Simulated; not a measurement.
**Cs on Mg(0001): change of the work function**

Aim: the work function of Mg(0001) at several coverages of Cs (fcc site), and the dipole that each adsorbate carries.

Calculated with an electronic-structure code; plane-wave DFT, PBE, built-in PAW.

### Step 1. The starting structure

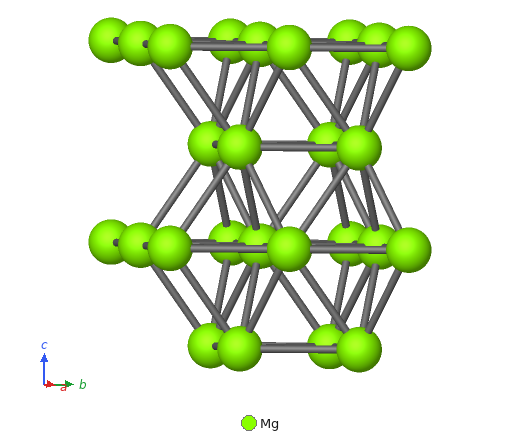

The starting structure, seen from the side, with the c axis up (magnesium green). 2×2×1 cells are drawn. Some periodic images of atoms are drawn too.

The cell holds 4 atoms: 4 Mg. Its edges and angles: a = 3.210 Å, b = 3.210 Å, c = 25.820 Å, α = 90.0°, β = 90.0°, γ = 60.0°. Vacuum lies along c.

### Step 2. The clean slab

The bare slab comes first, as the zero from which every change is counted. The two lowest layers are held at bulk places and the upper ones relax. The dipole correction removes the false field that a one-sided slab makes across the periodic vacuum, so each face gets a flat vacuum level of its own.

input.yaml reads:

```yaml
crystal:
  lattice:
    - [3.21, 0.0, 0.0]
    - [1.605, 2.7799415461, 0.0]
    - [0.0, 0.0, 25.81956]
  atoms:
    - { symbol: Mg, position: [0.6666666667, 0.6666666667, 0.3485729424] }
    - { symbol: Mg, position: [0.0, 0.0, 0.4495243141] }
    - { symbol: Mg, position: [0.6666666667, 0.6666666667, 0.5504756859] }
    - { symbol: Mg, position: [0.0, 0.0, 0.6514270576] }
kpoints:
  mp_grid: { grid: [12, 12, 1] }
hamiltonian:
  xc: pbe
scf:
  occupations: { method: fermi_dirac, width: 0.1 }
  convergence: { dr2_threshold: 1.0e-08 }
efield:
  axis: 3
  dipole_correction: true
  ramp_position: 0.97
  ramp_width: 0.06
relax:
  f_tol: 0.02
  max_steps: 60
  constraints: [{ sites: [0, 1] }]
output:
  write_potential: true
  write_density: true
  volumetric_format: npy
```

The run is started by

```bash
$ dft run input.yaml --threads 4 --pin off --max-ram 16384MiB --backend cpu --events-out ev --progress --plain --runs-dir out
```

Numbers of over 12 decimals in the logs are rounded to 6 here.

The program printed:

```text
Engine: dft, aarch64-unknown-linux-gnu
Pseudopotentials: kind: paw
Pseudopotential: Mg, paw, valence charge 10, recommended cutoff 420 eV (normal), Mg.paw
Functional definition: PBE
  parameter kappa = 0.804
  parameter beta = 0.066725
  exchange = pbe_x(kappa = kappa, mu = beta*pi^2/3)
  correlation = pbe_c(beta = beta)
Crystal: 4 atoms, lattice volume = 230.404 Å³
Basis set: ecut = 420 eV, 4575 PW (Γ), exchange–correlation on 48×48×360 points (8 copies of the dense FFT grid, shifted against one another)
Bands: 24, of which v1, the nominal top of the filled ones, is band 20 counted from 1 (19 counted from 0)
Symmetry: 6 space group operations
k-points: 19 of 144 (time reversal used)
Non-local potential: Mg, projectors of the file, l = 0: 3, l = 1: 2, l = 2: 1
PAW form: soft (Blöchl's): semilocal exchange-correlation on the pseudo side does not see the compensation charge
PAW one-centre angular grid: Mg, 110 points (default); XC on 64 Gauss nodes
Initial density: superposition of atomic densities (neutral atoms: chi_scale 0, normalization atom), corrected by the library's trained network
Initial wavefunctions: pseudopotential atomic-orbital guess
Functional: x = pbe(κ = 0.804, μ = 0.219515), c = pbe(β = 0.066725)
SCF iter   1: F=—  HF=-7694.613554 eV  |F-HF|=—  |Δ(HF+E_count)|=         —  Δρ=7.47e-4  dr2=5.39e-3  ethr=1.77e-3  p=0.000 e·Å  D=2.46e-14 V/Å  ΔV_dip=-0.00 eV  dr2_dipole=1.19e-8  V_vac-E_F(+/−)=3.79/3.79 eV  ⟨swp⟩=8.1  Hψ=2477  notcnv=0
efield: sawtooth ramp at fractional position 0.9700 (set: `efield.ramp_position`, or a place that a band, a saddle search or an elastic batch's reference lends), width 0.0600; the density the first Hamiltonian is built on has a dipole p = 0.000 e·Å; the dipole correction subtracts the counter field D = 2.46e-14 V/Å, which shifts the + side's vacuum level by -0.00 eV against the − side's; the planar-averaged density in the ramp window peaks in size at 1.5e-5 e/Å³
preconditioner: auto → LDOS  [metal: Δε(μ)=0.163 eV  Ē_g=4.548 eV  σ=0.100 eV  W_gap=0.39  n_scr=16 (ndim 8)  ℏωp=6.9 eV  f_vac=0.528  D(μ)=2.23/eV (n_scr^D=10)  β→1.0]
SCF iter   2: F=—  HF=-7694.613895 eV  |F-HF|=—  |Δ(HF+E_count)|=   3.41e-4  Δρ=2.82e-4  dr2=3.90e-4  ethr=1.35e-5  p=0.000 e·Å  D=1.21e-5 V/Å  ΔV_dip=-0.00 eV  dr2_dipole=1.36e-8  V_vac-E_F(+/−)=3.82/3.82 eV  ⟨swp⟩=2.1  Hψ=706  notcnv=0
SCF iter   3: F=—  HF=-7694.613928 eV  |F-HF|=—  |Δ(HF+E_count)|=   3.33e-5  Δρ=9.30e-5  dr2=4.23e-5  ethr=9.74e-7  p=-0.000 e·Å  D=-5.89e-8 V/Å  ΔV_dip=0.00 eV  dr2_dipole=1.59e-10  V_vac-E_F(+/−)=3.80/3.80 eV  ⟨swp⟩=2.3  Hψ=617  notcnv=0
SCF iter   4: F=—  HF=-7694.613952 eV  |F-HF|=—  |Δ(HF+E_count)|=   2.42e-5  Δρ=2.68e-5  dr2=4.91e-6  ethr=1.06e-7  p=-0.000 e·Å  D=-1.81e-7 V/Å  ΔV_dip=0.00 eV  dr2_dipole=5.22e-11  V_vac-E_F(+/−)=3.79/3.79 eV  ⟨swp⟩=2.0  Hψ=527  notcnv=0
SCF iter   5: F=—  HF=-7694.613928 eV  |F-HF|=—  |Δ(HF+E_count)|=   2.42e-5  Δρ=6.90e-6  dr2=4.91e-7  ethr=1.23e-8  p=-0.000 e·Å  D=-1.88e-7 V/Å  ΔV_dip=0.00 eV  dr2_dipole=5.14e-11  V_vac-E_F(+/−)=3.79/3.79 eV  ⟨swp⟩=2.1  Hψ=509  notcnv=0
SCF iter   6: F=—  HF=-7694.613928 eV  |F-HF|=—  |Δ(HF+E_count)|=   2.89e-7  Δρ=1.60e-6  dr2=2.03e-8  ethr=1.23e-9  p=-0.000 e·Å  D=-1.01e-7 V/Å  ΔV_dip=0.00 eV  dr2_dipole=9.73e-13  V_vac-E_F(+/−)=3.79/3.79 eV  ⟨swp⟩=2.0  Hψ=530  notcnv=0
SCF iter   7: F=-7694.613928 eV  HF=-7694.613928 eV  |F-HF|=7.76e-10  |Δ(HF+E_count)|=   7.81e-9  Δρ=3.80e-7  dr2=3.39e-10  ethr=2.50e-11  p=-0.000 e·Å  D=-4.93e-9 V/Å  ΔV_dip=0.00 eV  dr2_dipole=6.25e-13  V_vac-E_F(+/−)=3.79/3.79 eV  ⟨swp⟩=8.7  Hψ=2631  notcnv=0
SCF 1 converged in 7 iterations: F = -7694.613928 eV  dr2 = 3.39e-10
  greatest PAW one-centre occupation: 1.000 electrons in one spin orbital (limit 2), on the Mg atom at site 2 (counted from 0), in its partial waves of l = 0
relax step   1: F+E_penalty+E_count = -7694.61392834 eV  Δ(F+E_penalty+E_count) = +0.000e0 eV  max|allowed force component| = 4.415e-2 eV/Å  Δτ_max = 0.0000 Å  (7 SCF iters, accepted)
Initial density: handed on by an earlier stage of this run
Initial wavefunctions: those handed on with the density
iter 1 solved again at ethr=7.55e-6 eV; its pass at ethr=3.10e-3 eV (dr2=3.02e-3 eV) is discarded
SCF iter   1: F=—  HF=-7694.614720 eV  |F-HF|=—  |Δ(HF+E_count)|=         —  Δρ=2.19e-4  dr2=9.85e-4  ethr=7.55e-6  p=-0.000 e·Å  D=-2.12e-8 V/Å  ΔV_dip=0.00 eV  dr2_dipole=5.18e-5  V_vac-E_F(+/−)=3.79/3.79 eV  ⟨swp⟩=2.3  Hψ=1585  notcnv=0
efield: sawtooth ramp at fractional position 0.9700 (set: `efield.ramp_position`, or a place that a band, a saddle search or an elastic batch's reference lends), width 0.0600; the density the first Hamiltonian is built on has a dipole p = -0.000 e·Å; the dipole correction subtracts the counter field D = -2.12e-8 V/Å, which shifts the + side's vacuum level by +0.00 eV against the − side's; the planar-averaged density in the ramp window peaks in size at 3.7e-7 e/Å³
preconditioner: auto → LDOS  [metal: Δε(μ)=0.173 eV  Ē_g=4.535 eV  σ=0.100 eV  W_gap=0.41  n_scr=16 (ndim 8)  ℏωp=6.9 eV  f_vac=0.529  D(μ)=2.24/eV (n_scr^D=10)  β→1.0]
SCF iter   2: F=—  HF=-7694.614661 eV  |F-HF|=—  |Δ(HF+E_count)|=   5.88e-5  Δρ=7.35e-5  dr2=3.77e-5  ethr=2.46e-6  p=-0.000 e·Å  D=-6.75e-5 V/Å  ΔV_dip=0.00 eV  dr2_dipole=1.71e-6  V_vac-E_F(+/−)=3.79/3.79 eV  ⟨swp⟩=2.0  Hψ=503  notcnv=0
SCF iter   3: F=—  HF=-7694.614689 eV  |F-HF|=—  |Δ(HF+E_count)|=   2.74e-5  Δρ=2.08e-5  dr2=3.89e-6  ethr=9.43e-8  p=0.000 e·Å  D=9.60e-5 V/Å  ΔV_dip=-0.00 eV  dr2_dipole=1.68e-10  V_vac-E_F(+/−)=3.79/3.79 eV  ⟨swp⟩=2.0  Hψ=776  notcnv=0
SCF iter   4: F=—  HF=-7694.614664 eV  |F-HF|=—  |Δ(HF+E_count)|=   2.47e-5  Δρ=5.71e-6  dr2=4.02e-7  ethr=9.72e-9  p=0.000 e·Å  D=1.11e-4 V/Å  ΔV_dip=-0.00 eV  dr2_dipole=1.70e-8  V_vac-E_F(+/−)=3.79/3.79 eV  ⟨swp⟩=2.0  Hψ=522  notcnv=0
SCF iter   5: F=-7694.614664 eV  HF=-7694.614664 eV  |F-HF|=2.86e-9  |Δ(HF+E_count)|=   3.01e-8  Δρ=1.43e-6  dr2=7.86e-9  ethr=2.50e-11  p=0.000 e·Å  D=1.31e-4 V/Å  ΔV_dip=-0.00 eV  dr2_dipole=1.10e-9  V_vac-E_F(+/−)=3.79/3.79 eV  ⟨swp⟩=7.8  Hψ=2950  notcnv=0
SCF 2 converged in 5 iterations: F = -7694.614664 eV  dr2 = 7.86e-9
  greatest PAW one-centre occupation: 1.000 electrons in one spin orbital (limit 2), on the Mg atom at site 1 (counted from 0), in its partial waves of l = 0
relax step   2: F+E_penalty+E_count = -7694.61466413 eV  Δ(F+E_penalty+E_count) = -7.358e-4 eV  max|allowed force component| = 1.544e-2 eV/Å  Δτ_max = 0.0287 Å  (5 SCF iters, accepted)
NSCF: frozen V_eff on 19 k-points
the band table was solved once a step of the walk had ended and its energy, with any forces and stress, was formed, with the checks that follow a solve (2497 applications of the Hamiltonian). They found nothing against the state; the energy, forces and stress were not computed again (output.eigenvalues in the input reference)
WARN: The output density's exchange-correlation potential varies sharply where the density is thin. Do not read a vacuum level from v_tot or v_xc, or from such a field of the output density. On a cell that repeats whose density bears no net charge and no dipole along the vacuum's axis use v_es (v_loc + v_h of the components); under efield.dipole_correction with no amplitude use v_es + v_field, which holds any externa [...]
SCF converged after 5 iterations
Free energy (F): -7694.614664 eV
Harris-Foulkes:  -7694.614664 eV  (|F-HF|=2.86e-9)
Internal energy: -7694.543245 eV  (E = F + TS)
E sigma→0 (E₀):  -7694.578954 eV
Entropy (-TS):   -0.071420 eV (-17.855 meV/atom)
Fermi energy:    0.029478 eV
Dipole field:    D = 0.000172 V/Å  (p = 0.000220 e·Å, saw-weighted, corrected)
Work function:   Φ+ = 3.7873 eV   Φ− = 3.7918 eV
Levels:          The Fermi level and band energies are counted from a zero that moves with the ramp; work functions are not
--- Per-component energies (eV) ---
  E_band       = -1655.090314
  E_kinetic    = 297.500952
  E_local      = -32041.579309  (includes V_loc(G=0)·N_el)
  E_nonlocal   = 383.077104
  E_hartree    = 14982.417487
  E_xc         = -112.093321
  E_vxc        = -144.525410  (∫ρ·V_xc dr)
  E_paw        = -1170.697246  (= ΣΔE_a)
  E_vpaw       = -114.398191  (= ΣTr[D̂ρ^β])
  E_aug_tail   = -0.000015  (compensation charges beyond the density's cutoff)
  E_efield     = 0.000000  (sawtooth field / dipole correction)
  E_vefield    = -0.000058  (∫n·V_field dr)
  E_ewald      = 9966.831103
  E_smearing   = -0.071420  (= −TS)
  E_closure    = 0.000000  (closes the sum)
  Σ components = -7694.614664   (vs F -7694.614664, Δ=0.00e0)
--- Forces (eV/Å), atoms counted from 1 ---
  atom   1  Mg    -0.00000000     0.00000000    -0.04352538
  atom   2  Mg     0.00000000    -0.00000000     0.03942650
  atom   3  Mg    -0.00000000     0.00000000    -0.01135308
  atom   4  Mg     0.00000000    -0.00000000     0.01543567
  max |Σ_I F_I| component: 1.63e-5 eV/Å
--- Band table (eV; the first three rows and the last of 19) ---
  k-point 0: bands = [... 16 lower, -6.5118, -5.7358, -4.4563, -2.7079, -0.9499, 1.2324, 2.8336, 3.6962]
  k-point 1: bands = [... 16 lower, -6.3761, -5.6010, -4.3227, -2.5750, -0.8237, 1.3598, 2.9633, 3.8279]
  k-point 2: bands = [... 16 lower, -5.9704, -5.1979, -3.9232, -2.1781, -0.4451, 1.7374, 3.3475, 4.2198]
  k-point 18: bands = [... 16 lower, -0.2640, -0.2571, -0.2503, 0.4095, 0.4203, 0.4303, 1.5893, 2.1911]
--- Relaxed structure (2 steps of the walk, 2 accepted, 0 SCFs on fresh bases) ---
  F+E_penalty+E_count = -7694.61466413 eV   max|allowed force component| = 1.544e-2 eV/Å
  atoms:
    - { symbol: Mg, position: [0.666667, 0.666667, 0.348573] }
    - { symbol: Mg, position: [0.0, 0.0, 0.449524] }
    - { symbol: Mg, position: [0.666667, 0.666667, 0.550673] }
    - { symbol: Mg, position: [0, 0, 0.652538] }
```

Wall time 3.9 s (4 threads of Arm Neoverse V2, shared host); peak memory 0.51 GiB; 13 s of CPU time.

Relaxation path:

```tsv
step	energy less that of the first step (eV)	largest force component (eV/Å)
1	0.0000	0.0442
2	-0.0007	0.0154
```

Forces are held to the 6 operations that the run works with; a distortion that breaks them can't arise in this run.

The atoms that moved most (Å):

```tsv
atom	dx	dy	dz	length
Mg4	0.000	0.000	0.029	0.029
Mg3	0.000	0.000	0.005	0.005
```

Final coordinates:

```cif
data_structure
_symmetry_space_group_name_H-M 'P 1'
_symmetry_Int_Tables_number 1
_cell_length_a 3.2100
_cell_length_b 3.2100
_cell_length_c 25.8196
_cell_angle_alpha 90.000
_cell_angle_beta 90.000
_cell_angle_gamma 60.000
_cell_volume 230.40
loop_
_atom_site_label
_atom_site_type_symbol
_atom_site_fract_x
_atom_site_fract_y
_atom_site_fract_z
_atom_site_occupancy
Mg1 Mg 0.66667 0.66667 0.34857 1
Mg2 Mg 0.00000 0.00000 0.44952 1
Mg3 Mg 0.66667 0.66667 0.55067 1
Mg4 Mg 0.00000 0.00000 0.65254 1
```

This step gave:

```
energy at zero smearing   : -7694.5790 eV
work function, upper face : 3.787 eV
dipole along the normal   : 2.20e-4 e·Å
```

Running mean over 2.60652 Å of the planar mean; the ramp of the sawtooth is left out. Electron's electrostatic potential energy less the Fermi level against z:

```tsv
z (Å)	electron's electrostatic potential energy less the Fermi level (eV)
4	3.79
5	3.78
6	3.64
7	2.60
8	-2.09
9	-4.02
10	-4.04
11	-4.01
12	-3.99
13	-3.98
14	-4.00
15	-3.95
16	-3.97
17	-3.95
18	-1.31
19	2.90
20	3.68
21	3.78
22	3.79
```

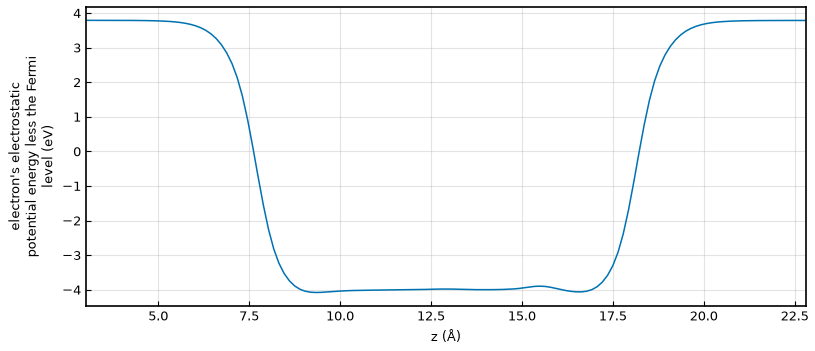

Electron's electrostatic potential energy less the Fermi level against z.

The relaxation took 2 steps and lowered the energy by 7.4e-4 eV; the largest force on the free atoms ends at 0.015 eV/Å.

The work function of the upper face is 3.79 eV.

(Part 1 of 3 ends here.)

[Logs are printed without paths, hosts, clocks, repeated set-up lines and the standing remarks that a program may print on its own settings, such as how far it seeks lower states.]

[Hosts, paths, dates, database ids (printed as entryN), source tags and the programs' standing remarks are cut or masked in the printed files.]

[Maps of the electrostatic potential energy from the program leave out the sawtooth potential of an applied field or a dipole correction, so their vacuum need not be flat; planar profiles and work functions include it.]
